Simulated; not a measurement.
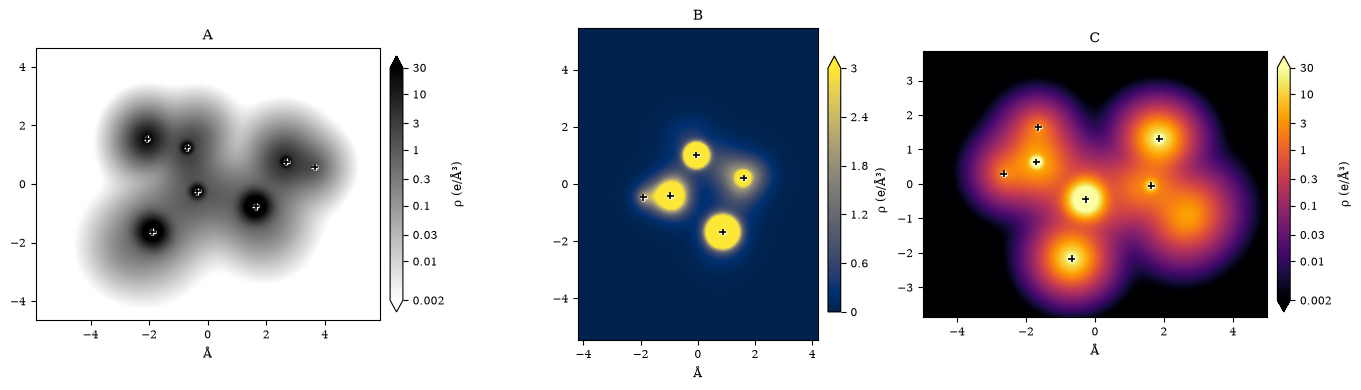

The total electron density of 3 systems, each on a plane through atoms (crosses mark nuclei in the plane).

Computed with RKS PBE0-D4/def2-TZVPP.

System 1: CH9GaGeOSi, the plane of atoms Si2, C4 and Ga5. Geometry: PBE0-D4/def2-TZVP.

```xyz
14

O    -0.8988    0.8858    0.9289
Si    0.6137    0.5696    0.2080
Ge    1.5084   -1.4375    1.1307
C     0.0055    0.4701   -1.5215
Ga   -1.9527    0.6002   -1.0225
H    -1.0719    0.8354    1.8699
H     1.5113    1.7128    0.5362
H     1.4676   -1.4036    2.6715
H     0.7017   -2.6612    0.6638
H     2.9735   -1.6278    0.7029
H     0.3324    1.3029   -2.1453
H     0.2386   -0.4726   -2.0175
H    -2.6948    1.9690   -1.2202
H    -2.7345   -0.7431   -0.7850
```

System 2: CH4BF2GaN2, the plane of atoms Ga2, N1 and H8. Geometry: PBE0-D4/def2-TZVP.

| atom | x (Å) | y (Å) | z (Å) |
| --- | --- | --- | --- |
| N | -0.2256 | -2.2389 | -1.3112 |
| Ga | 0.4060 | -0.9041 | -0.2883 |
| F | 2.0875 | -1.1220 | 0.2015 |
| C | -0.4141 | 0.7701 | 0.2826 |
| F | -1.8051 | 0.7278 | 0.0834 |
| B | 0.2314 | 2.1893 | 0.3624 |
| N | -0.0323 | 1.4646 | 1.4672 |
| H | -1.1740 | -2.2922 | -1.6383 |
| H | 0.3177 | -3.0520 | -1.5435 |
| H | 0.6416 | 3.2101 | -0.0651 |
| H | -0.0331 | 1.2472 | 2.4493 |

System 3: CH8BFGaGeNSe (SMILES [NH2][GeH2][B](CF)[GaH][SeH]), the plane of atoms Ge2, B3 and C4. Geometry: PBE0-D4/def2-TZVP.

```xyz
15

N    -2.6175    0.6562    0.3234
Ge   -0.8609    1.1855    0.5952
B     0.4246   -0.3714    0.1785
C    -0.1987   -1.7014   -0.2999
F     0.7146   -2.7142   -0.6006
Ga    2.4864   -0.1980    0.2372
Se    3.4749    0.7982   -1.6318
H    -2.9613    0.0131    1.0246
H    -3.2651    1.4321    0.2796
H    -0.6216    2.3421   -0.3954
H    -0.5977    1.7431    2.0198
H    -0.8931   -2.0937    0.4592
H    -0.8206   -1.5272   -1.1910
H     3.5338   -0.5720    1.3356
H     2.2021    1.0076   -2.3343
```

Match each panel to its system.

Panel A is system 3, CH8BFGaGeNSe: the plane holds N, Ge, B, C, F, Ga and H. C–F (1.40 Å): ρ is about 2 e/Å³ halfway, with its minimum of 1.6 e/Å³ about 0.5 Å from C. Panel B is system 1, CH9GaGeOSi: the plane holds O, Si, C, Ga and H. Si–O (1.71 Å): ρ is about 1 e/Å³ halfway. Panel C is system 2, CH4BF2GaN2: the plane holds N, Ga, F, C and H. C–F (1.41 Å): ρ is about 1.9 e/Å³ halfway, with its minimum of 1.6 e/Å³ about 0.5 Å from C.

Run times: 3 timed runs behind this (PBE0-D4/def2-TZVPP single point; inputs of 11 to 15 atoms) took 1.8 to 6 s of wall time each, on one NVIDIA H100 GPU, with 2 to 4 threads of AMD EPYC 7R13. Launch command of the longest: `dft run in.yaml --threads 2 --pin off --events-out ev --progress --plain --max-ram 32768MiB --backend cuda --devices 0, --max-vram 18GiB`. The hosts and some GPUs were shared, so the times are rough. The program was a development build.
